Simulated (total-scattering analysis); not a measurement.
# Amorphous C: a peak for each shell of neighbours

The sample is amorphous C at 300 K, 600 atoms in a periodic box. The method: classical molecular dynamics, AIREBO (Stuart, Tutein and Harrison, J. Chem. Phys. 112, 6472 (2000)). The density is 1.83 g/cm³, the mean pressure −13.2 GPa at fixed volume. All curves are averages over 3.1 ps. How it was made: 600 atoms placed at random at 1.83 g/cm³, melted at 6000 K for 4 ps, cooled at 400 K/ps. So fast a quench leaves no time for crystals.

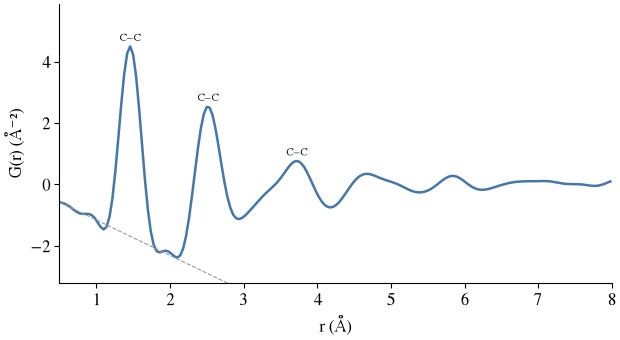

The first peak marks the nearest neighbours, whose g(r) is highest at 1.45 Å; up to the first minimum of g(r), at 1.86 Å, there are 2.9 of them. Further peaks are lower, because the order fades with distance. At small r no two atoms meet, and G(r) follows −4πρ₀r (dashed) with ρ₀ = 0.0918 atoms per Å³. Measured curves are checked by that slope. The curve includes the broadening of a measurement up to Q = 18 Å⁻¹ with a Lorch window.

Unless a measurement is named, the values are calculated.

Measured cost: 15 min on 1 thread of Arm Neoverse V1, shared host (LAMMPS, dynamics of 67590 steps in all, C, 600 atoms).
